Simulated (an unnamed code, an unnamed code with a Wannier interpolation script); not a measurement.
## From a coarse GW mesh to bands everywhere: WS2 (Tungstenite)

G0W0 gives levels on a mesh alone; what do the bands of WS2 (Tungstenite) look like between the points?

Program: the unnamed code. Level of theory: LDA, Wannier functions and G0W0, plane waves, PAW. Results are calculated unless marked as measured.

The database entry behind the starting cell differs from later determinations by our own check (an axis about 1.4 % long against later determinations), so it need not match the best structure at ambient conditions.

### 1. The structure

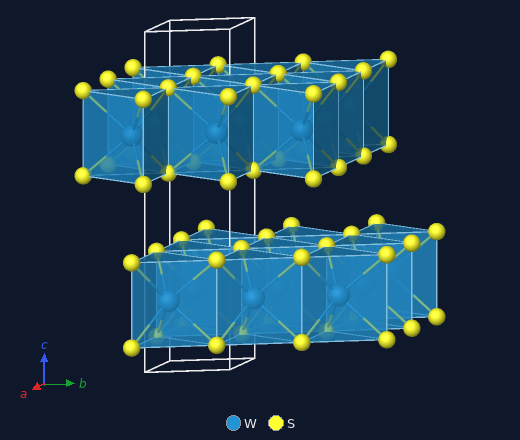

The cell as given, slightly off an axis (tungsten blue, sulfur yellow). 3×3×1 cells are drawn. Some periodic images of atoms are drawn too.

As a file:

```cif
data_structure
_symmetry_space_group_name_H-M 'P 1'
_symmetry_Int_Tables_number 1
_cell_length_a 3.1800
_cell_length_b 3.1800
_cell_length_c 12.5000
_cell_angle_alpha 90.000
_cell_angle_beta 90.000
_cell_angle_gamma 120.000
_cell_volume 109.47
loop_
_atom_site_label
_atom_site_type_symbol
_atom_site_fract_x
_atom_site_fract_y
_atom_site_fract_z
_atom_site_occupancy
W1 W 0.33333 0.66667 0.25000 1
W2 W 0.66667 0.33333 0.75000 1
S3 S 0.33333 0.66667 0.62500 1
S4 S 0.66667 0.33333 0.12500 1
S5 S 0.33333 0.66667 0.87500 1
S6 S 0.66667 0.33333 0.37500 1
```

The cell and positions come from the Crystallography Open Database and are kept as given unless a step says otherwise. Spin-orbit coupling is left out unless a step names it. The default PAW set here is soft_2. Its files were made with PBE.

### 2. LDA bands

The cheap functional maps the bands first; the places of the edges decide which points the dearer methods must see.

This step: DFT, LDA, plane waves, PAW.

The input, input.yaml:

```yaml
crystal:
  lattice:
    - [3.18, 0.0, 0.0]
    - [-1.59, 2.753960784, 0.0]
    - [0.0, 0.0, 12.5]
  atoms:
    - { symbol: W, position: [0.3333333333, 0.6666666667, 0.25] }
    - { symbol: W, position: [0.6666666667, 0.3333333333, 0.75] }
    - { symbol: S, position: [0.3333333333, 0.6666666667, 0.625] }
    - { symbol: S, position: [0.6666666667, 0.3333333333, 0.125] }
    - { symbol: S, position: [0.3333333333, 0.6666666667, 0.875] }
    - { symbol: S, position: [0.6666666667, 0.3333333333, 0.375] }
kpoints:
  mp_grid: { grid: [6, 6, 2] }
  band_path:
    path:
      - [[0.0, 0.0, 0.0], [0.5, 0.0, 0.0], [0.33333333, 0.33333333, 0.0], [0.0, 0.0, 0.0], [0.0, 0.0, 0.5], [0.5, 0.0, 0.5], [0.33333333, 0.33333333, 0.5], [0.0, 0.0, 0.5]]
      - [[0.5, 0.0, 0.5], [0.5, 0.0, 0.0]]
      - [[0.33333333, 0.33333333, 0.5], [0.33333333, 0.33333333, 0.0]]
    npoints: 10
hamiltonian:
  xc: lda
scf:
  occupations: { method: fermi_dirac, width: 0.02 }
  n_extra_bands: 58
output:
  eigenvalues: true
  fatbands: true
  write_density: true
  write_potential: true
  elf: true
  volumetric_format: npy
```

Command:

```
$ dft run input.yaml --threads 3 --pin off --max-ram 64512MiB --backend cuda --events-out ev --progress --plain --runs-dir out --devices 1 --max-vram 24GiB  # rebuilt from the run's record
```

Numbers of over 12 decimals in the logs are rounded to 6 here.

The log of the run:

```text
scf.n_extra_bands = 58 over 26 filled bands (N_el = 52.0): the run solves 84 bands
GPUs: using 1 of 1 available (devices: 1).
Engine: dft, x86_64-unknown-linux-gnu
Pseudopotentials: kind: paw
Pseudopotential: W, paw, valence charge 14, recommended cutoff 420 eV (normal), W.paw
Pseudopotential: S, paw, valence charge 6, recommended cutoff 420 eV (normal), S.paw
Functional definition: SPW92
  exchange = slater_x
  correlation = pw_c
device memory: the entry about to start is reckoned to put 4.6 GiB on a device that reports 68.9 GiB free (of which the cap on the GPU budget leaves the run 24.0 GiB)
GPU FFT provider: cuFFT
GPU libraries: cuBLAS 13.8.2, cuFFT 12.4.0, cuSOLVER 12.3.4
Crystal: 6 atoms, lattice volume = 109.470 Å³
Basis set: ecut = 420 eV, 2129 PW (Γ)
Bands: 84, of which v1, the nominal top of the filled ones, is band 26 counted from 1 (25 counted from 0)
Symmetry: 24 space group operations
Space group: P63/mmc (ITA 194), of the structure as read, at distance tolerance 4.8e-5 Å
k-points: 14 of 72
Non-local potential: W, projectors of the file, l = 0: 3, l = 1: 2, l = 2: 2, l = 3: 1
Non-local potential: S, projectors of the file, l = 0: 2, l = 1: 2, l = 2: 2
PAW form: soft (Blöchl's): semilocal exchange-correlation on the pseudo side does not see the compensation charge
PAW frozen core: W, regenerated for the run's functional, and the local potential with it (the file was generated under x = pbe(κ = 0.804, μ = 0.219515), c = pbe(β = 0.066725))
PAW frozen core: S, regenerated for the run's functional, and the local potential with it (the file was generated under x = pbe(κ = 0.804, μ = 0.219515), c = pbe(β = 0.066725))
PAW one-centre angular grid: W, 590 points (default); XC on 64 Gauss nodes
PAW one-centre angular grid: S, 110 points (default); XC on 64 Gauss nodes
Initial density: superposition of atomic densities (neutral atoms: chi_scale 0, normalization atom), corrected by the library's trained network
Initial wavefunctions: pseudopotential atomic-orbital guess
GPU buffer pool allocated for 51840 grid points (all kernels)
GPU transforms: local potential and band sums: pruned to the plane-wave sphere, on 24×24×90
Functional: x = slater, c = lda
SCF iter   1: F=—  HF=-23743.320858 eV  |F-HF|=—  |Δ(HF+E_count)|=         —  Δρ=9.76e-3  dr2=1.69e-1  ethr=1.77e-3  ⟨swp⟩=5.9  Hψ=6020  notcnv=0  defer=279
preconditioner: auto → Resta (q_TF=auto, 2.410 Å⁻¹)  ε∞=2.0  [insulator: Δε(μ)=0.971 eV  Ē_g=21.707 eV  σ=0.020 eV  W_gap=1.00  n_scr=26 (ndim 8)  ℏωp=21.3 eV  f_vac=0.025  D(μ)=0.00/eV (n_scr^D=0)  ε∞_Penn≈2.0]
SCF iter   2: F=—  HF=-23743.308039 eV  |F-HF|=—  |Δ(HF+E_count)|=   1.28e-2  Δρ=6.10e-3  dr2=1.04e-1  ethr=3.25e-4  ⟨swp⟩=2.0  Hψ=1466  notcnv=0  defer=699
SCF iter   3: F=—  HF=-23743.292228 eV  |F-HF|=—  |Δ(HF+E_count)|=   1.58e-2  Δρ=3.05e-3  dr2=4.68e-3  ethr=1.99e-4  ⟨swp⟩=2.1  Hψ=687  notcnv=0  defer=704
SCF iter   4: F=—  HF=-23743.292179 eV  |F-HF|=—  |Δ(HF+E_count)|=   4.88e-5  Δρ=3.61e-4  dr2=3.19e-4  ethr=8.99e-6  ⟨swp⟩=2.4  Hψ=699  notcnv=0  defer=704
SCF iter   5: F=—  HF=-23743.292157 eV  |F-HF|=—  |Δ(HF+E_count)|=   2.19e-5  Δρ=7.83e-5  dr2=1.24e-5  ethr=6.14e-7  ⟨swp⟩=2.1  Hψ=637  notcnv=0  defer=704
SCF iter   6: F=—  HF=-23743.292172 eV  |F-HF|=—  |Δ(HF+E_count)|=   1.47e-5  Δρ=2.14e-5  dr2=1.48e-6  ethr=2.39e-8  ⟨swp⟩=1.9  Hψ=727  notcnv=0  defer=704
SCF iter   7: F=—  HF=-23743.292172 eV  |F-HF|=—  |Δ(HF+E_count)|=   1.71e-7  Δρ=6.88e-6  dr2=1.62e-7  ethr=2.86e-9  ⟨swp⟩=1.4  Hψ=520  notcnv=0  defer=704
SCF iter   8: F=-23743.292172 eV  HF=-23743.292172 eV  |F-HF|=2.19e-9  |Δ(HF+E_count)|=   2.34e-8  Δρ=9.50e-7  dr2=2.53e-9  ethr=1.92e-10  ⟨swp⟩=10.2  Hψ=6749  notcnv=0
SCF 1 converged in 8 iterations: F = -23743.292172 eV  dr2 = 2.53e-9
[...]
device memory: the entry about to start is reckoned to put 9.9 GiB on a device that reports 68.9 GiB free (of which the cap on the GPU budget leaves the run 24.0 GiB)
NSCF: frozen V_eff on 93 k-points, pencils in batches of 32, up to order 372
SCF converged after 8 iterations
Free energy (F): -23743.292172 eV
Harris-Foulkes:  -23743.292172 eV  (|F-HF|=2.19e-9)
Internal energy: -23743.292172 eV  (E = F + TS)
E sigma→0 (E₀):  -23743.292172 eV
Fermi energy:    11.460952 eV
--- Per-component energies (eV) ---
  E_band       = -408.584021
  E_kinetic    = 1333.479039
  E_local      = -3659.674035  (includes V_loc(G=0)·N_el)
  E_nonlocal   = 130.256445
  E_hartree    = 1450.608399
  E_xc         = -916.853572
  E_vxc        = -831.070788  (∫ρ·V_xc dr)
  E_paw        = -18894.524298  (= ΣΔE_a)
  E_vpaw       = -282.788907  (= ΣTr[D̂ρ^β])
  E_aug_tail   = -0.000129  (compensation charges beyond the density's cutoff)
  E_ewald      = -3187.763116
  E_core_change = 1.179096  (= ΣΔE_core)
  E_smearing   = -0.000000  (= −TS)
  E_closure    = 0.000000  (closes the sum)
  Σ components = -23743.292172   (vs F -23743.292172, Δ=0.00e0)
--- Band table (eV; the first three rows and the last of 14) ---
  k-point 0: bands = [... 22 lower, 8.7348, 9.4764, 9.8464, 10.9933, 13.2212, 13.2212, 13.2289, 13.2289, ... 54 higher]
  k-point 1: bands = [... 22 lower, 8.7136, 8.7136, 10.6876, 10.6876, 13.2184, 13.2184, 13.2184, 13.2184, ... 54 higher]
  k-point 2: bands = [... 22 lower, 8.6997, 9.5679, 9.7864, 10.1795, 12.5158, 12.9785, 13.0374, 13.1763, ... 54 higher]
  k-point 13: bands = [... 22 lower, 7.9975, 7.9975, 10.3103, 10.3103, 12.1222, 12.1222, 13.5523, 13.5523, ... 54 higher]
```

It took 9.6 s on 1 × NVIDIA H100 80GB HBM3 (shared by 3 runs) with 3 threads of AMD EPYC 7R13 (Zen 3), shared host; peak memory 1.2 GiB.

This step gave:

```yaml
filled_bands: 26
gap: 0.9711 eV
valence_top_at: Γ
conduction_bottom_at: k = (0.167, 0.167, 0.000)
least_direct_gap: 1.714 eV
```

The gap is indirect, with the least direct gap 0.74 eV higher.

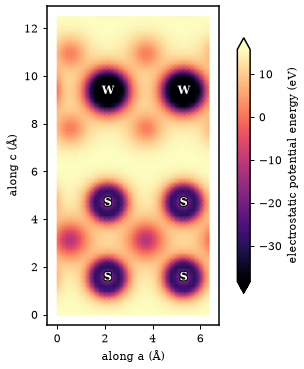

Electrostatic potential energy in the ac plane at fractional y = 0.333, with atoms of W and S within 0.2 Å of it. With pseudopotentials it is smooth inside the atoms' cores, unlike the true potential.

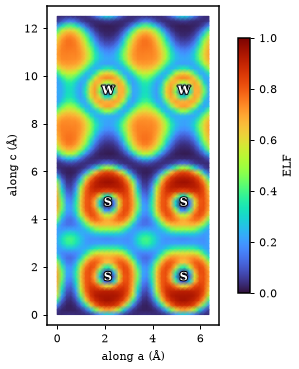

ELF in the ac plane at fractional y = 0.333, with atoms of W and S within 0.2 Å of it. It is the smooth field of the valence electrons, not physical close to the nuclei.

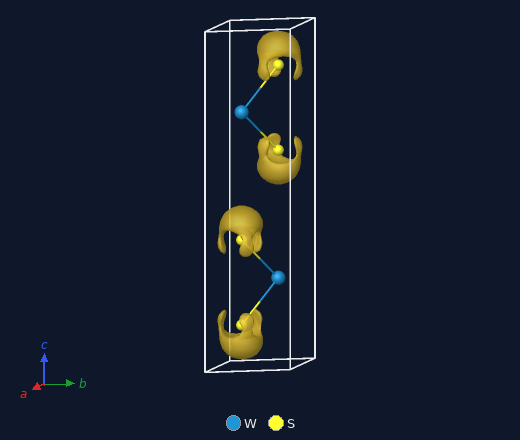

Surface of ELF = 0.85.

### 3. Wannier functions (S:3p W:5d) on 12×12×4

Localised functions give a small Hamiltonian that interpolates between mesh points at no cost.

This step: maximally localised Wannier functions, LDA, plane waves, PAW.

input.yaml, the sections that differ from step 2:

```yaml
kpoints:
  mp_grid: { grid: [6, 6, 2] }
scf:
  occupations: { method: fixed }
  n_extra_bands: 58
output:
  wannier:
    kmesh: [12, 12, 4]
    projections: [{ species: S, l: p, shell: 3 }, { species: W, l: d, shell: 5 }]
    minimise: true
    write_hr: true
    seedname: w
    conv_tol: 1.0e-07
    max_iter: 4000
    disentanglement:
      window: [3.36, 16.92]
      frozen_window: [3.36, 13.26]
      conv_tol: 1.0e-08
# crystal, hamiltonian: as in step 2
```

The log of the run:

```text
[...]
GPUs: using 1 of 1 available (devices: 1).
[...]
GPU FFT provider: cuFFT
GPU libraries: cuBLAS 13.8.2, cuFFT 12.4.0, cuSOLVER 12.3.4
Crystal: 6 atoms, lattice volume = 109.470 Å³
Basis set: ecut = 420 eV, 2129 PW (Γ)
Bands: 84, of which v1, the nominal top of the filled ones, is band 26 counted from 1 (25 counted from 0)
Symmetry: 24 space group operations
[...]
k-points: 14 of 72
[...]
GPU buffer pool allocated for 51840 grid points (all kernels)
[...]
SCF iter   1: F=—  HF=-23743.320872 eV  |F-HF|=—  |Δ(HF+E_count)|=         —  Δρ=9.82e-3  dr2=1.72e-1  ethr=1.77e-3  ⟨swp⟩=4.8  Hψ=4288  notcnv=0  defer=766
[...]
SCF iter   7: F=-23743.292172 eV  HF=-23743.292172 eV  |F-HF|=2.45e-8  |Δ(HF+E_count)|=   5.87e-8  Δρ=3.31e-6  dr2=3.09e-8  ethr=1.92e-10  ⟨swp⟩=12.1  Hψ=8371  notcnv=0
SCF 1 converged in 7 iterations: F = -23743.292172 eV  dr2 = 3.09e-8
[...]
NSCF: frozen V_eff on 14 k-points
the band table was solved once the SCF had ended and its energy, with any forces and stress, was formed, with the checks that follow a solve (4516 applications of the Hamiltonian). They found nothing against the state; the energy, forces and stress were not computed again (output.eigenvalues in the input reference)
[...]
NSCF: frozen V_eff on 61 k-points, pencils in batches of 32, up to order 336
the Wannier pass solved 61 of the 576 points of its mesh, and has the states at the others by symmetry: states obtained by the crystal's operations at points that were solved too leave a residual of 3.17e-13 eV (read by the count's bands and the next), within 6.67e-6 eV
SCF converged after 7 iterations
Free energy (F): -23743.292172 eV
[...]
Internal energy: -23743.292172 eV  (E = F + TS)
E sigma→0 (E₀):  -23743.292172 eV
Fermi energy:    10.993307 eV
[...]
--- Band table (eV; the first three rows and the last of 14) ---
  k-point 0: bands = [... 22 lower, 8.7348, 9.4764, 9.8464, 10.9933, 13.2212, 13.2212, 13.2289, 13.2289, ... 54 higher]
  k-point 1: bands = [... 22 lower, 8.7135, 8.7135, 10.6876, 10.6876, 13.2184, 13.2184, 13.2184, 13.2184, ... 54 higher]
  k-point 2: bands = [... 22 lower, 8.6997, 9.5679, 9.7864, 10.1795, 12.5158, 12.9785, 13.0374, 13.1763, ... 54 higher]
  k-point 13: bands = [... 22 lower, 7.9975, 7.9975, 10.3103, 10.3103, 12.1221, 12.1221, 13.5523, 13.5523, ... 54 higher]
Wannier search: line search 1 of at most 4000: gauge-dependent spread (as the search counts it) 3.2003265 Å², largest recent change 7.8e-1 Å² and fall left 2.9e-4 Å² against conv_tol 1.0e-7 Å², 0 stops escaped
```

Run time: 43 s. Hardware: 1 × NVIDIA H100 80GB HBM3 (shared by 3 runs) with 3 threads; peak memory 1.6 GiB; 70 s of CPU time.

Numbers from this step:

```
gauge-invariant spread     : 41.28 Å²
diagonal spread            : 0.09039 Å²
off-diagonal spread        : 3.075 Å²
total spread               : 44.44 Å²
least projectability       : 0.4470
localisation steps         : 36
disentanglement steps      : 57
r.m.s. interpolation error : 4.14e-4 eV
r.m.s. error near the gap  : 5.80e-4 eV
```

Near the gap the model misses directly solved bands by 0.6 meV r.m.s. and by 4 meV at most in the window tested. This tests the starting bands, not the corrections carried with them.

Wannier functions, by row:

| function | x (Å) | y (Å) | z (Å) | spread (Å²) | nearest atom | distance (Å) |
| --- | --- | --- | --- | --- | --- | --- |
| 1 | 0.081 | 1.789 | 7.82 | 1.89 | S3 | 0.094 |
| 2 | -0.081 | 1.789 | 7.82 | 1.89 | S3 | 0.094 |
| 3 | 0 | 1.929 | 7.82 | 1.89 | S3 | 0.094 |
| 4 | 1.509 | 0.965 | 1.57 | 1.89 | S4 | 0.094 |
| 5 | 1.671 | 0.965 | 1.57 | 1.89 | S4 | 0.094 |
| 6 | 1.59 | 0.825 | 1.57 | 1.89 | S4 | 0.094 |
| 7 | -0.081 | 1.789 | 10.93 | 1.89 | S5 | 0.094 |
| 8 | 0.081 | 1.789 | 10.93 | 1.89 | S5 | 0.094 |
| 9 | 0 | 1.929 | 10.93 | 1.89 | S5 | 0.094 |
| 10 | 1.671 | 0.965 | 4.68 | 1.89 | S6 | 0.094 |
| 11 | 1.509 | 0.965 | 4.68 | 1.89 | S6 | 0.094 |
| 12 | 1.59 | 0.825 | 4.68 | 1.89 | S6 | 0.094 |
| 13 | 0.109 | 1.899 | 3.125 | 2.017 | W1 | 0.126 |
| 14 | 0 | 1.785 | 3.125 | 2.415 | W1 | 0.051 |
| 15 | 0 | 1.888 | 3.125 | 2.415 | W1 | 0.052 |
| 16 | 0 | 1.71 | 3.125 | 2.017 | W1 | 0.126 |
| 17 | -0.109 | 1.899 | 3.125 | 2.018 | W1 | 0.126 |
| 18 | 1.699 | 0.855 | 9.375 | 2.017 | W2 | 0.126 |
| 19 | 1.59 | 0.969 | 9.375 | 2.415 | W2 | 0.051 |
| 20 | 1.59 | 0.866 | 9.375 | 2.415 | W2 | 0.052 |
| 21 | 1.59 | 1.044 | 9.375 | 2.017 | W2 | 0.126 |
| 22 | 1.481 | 0.855 | 9.375 | 2.017 | W2 | 0.126 |

Frozen up to 2.27 eV; above it the model need not follow the bands. Electronic bands along the path, in eV, zero at the valence-band top:

| point | band 23 | band 24 | band 25 | band 26 | band 27 | band 28 | band 29 | band 30 |
| --- | --- | --- | --- | --- | --- | --- | --- | --- |
| Γ | -2.26 | -1.52 | -1.15 | 0.00 | 2.23 | 2.23 | 2.24 | 2.24 |
| M | -1.97 | -1.81 | -1.65 | -1.50 | 2.15 | 2.19 | 2.51 | 2.73 |
| K | -2.86 | -2.86 | -0.76 | -0.59 | 1.13 | 1.13 | 2.07 | 3.21 |
| Γ | -2.26 | -1.52 | -1.15 | 0.00 | 2.23 | 2.23 | 2.24 | 2.24 |
| A | -2.28 | -2.28 | -0.31 | -0.31 | 2.23 | 2.23 | 2.23 | 2.23 |
| L | -1.89 | -1.89 | -1.56 | -1.56 | 2.17 | 2.17 | 2.63 | 2.63 |
| H | -3.00 | -3.00 | -0.68 | -0.68 | 1.13 | 1.13 | 2.56 | 2.56 |
| A | -2.28 | -2.28 | -0.31 | -0.31 | 2.23 | 2.23 | 2.23 | 2.23 |
| jump to L | -1.89 | -1.89 | -1.56 | -1.56 | 2.17 | 2.17 | 2.63 | 2.63 |
| M | -1.97 | -1.81 | -1.65 | -1.50 | 2.15 | 2.19 | 2.51 | 2.73 |
| jump to H | -3.00 | -3.00 | -0.68 | -0.68 | 1.13 | 1.13 | 2.56 | 2.56 |
| K | -2.86 | -2.86 | -0.76 | -0.59 | 1.13 | 1.13 | 2.07 | 3.21 |

The same for Kohn-Sham, solved directly:

```
point  band 23  band 24  band 25  band 26  band 27  band 28  band 29  band 30
    Γ    -2.26    -1.52    -1.15     0.00     2.23     2.23     2.24     2.24
    M    -1.97    -1.81    -1.65    -1.50     2.15     2.19     2.49     2.73
    K    -2.86    -2.86    -0.76    -0.59     1.13     1.13     2.07     3.21
    Γ    -2.26    -1.52    -1.15     0.00     2.23     2.23     2.24     2.24
    A    -2.28    -2.28    -0.31    -0.31     2.23     2.23     2.23     2.23
    L    -1.89    -1.89    -1.56    -1.56     2.17     2.17     2.63     2.63
    H    -3.00    -3.00    -0.68    -0.68     1.13     1.13     2.56     2.56
    A    -2.28    -2.28    -0.31    -0.31     2.23     2.23     2.23     2.23
    L    -1.89    -1.89    -1.56    -1.56     2.17     2.17     2.63     2.63
    M    -1.97    -1.81    -1.65    -1.50     2.15     2.19     2.49     2.73
    H    -3.00    -3.00    -0.68    -0.68     1.13     1.13     2.56     2.56
    K    -2.86    -2.86    -0.76    -0.59     1.13     1.13     2.07     3.21
```

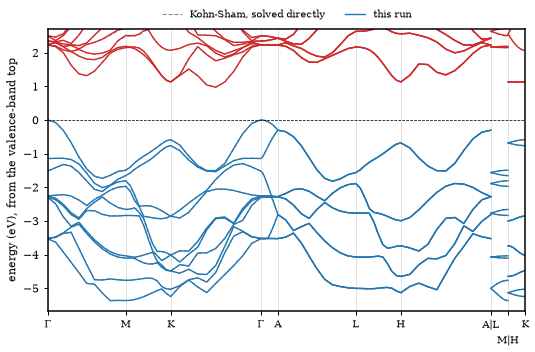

Electronic bands along the path; lines of filled and empty bands in two colours; dashed: Kohn-Sham, solved directly.

(Continued in part 2 of 2.)

[Paths, hosts, dates, memory and timing lines, banners, echoed tables and standing remarks are left out of the program output.]

[Logs are printed without paths, hosts, clocks, repeated set-up lines and the standing remarks that a program may print on its own settings, such as how far it seeks lower states.]

[Runs of the session that timed out or met a known fault of the program may be left out.]

[Hosts, paths, dates, database ids (printed as entryN), source tags and the programs' standing remarks are cut or masked in the printed files.]
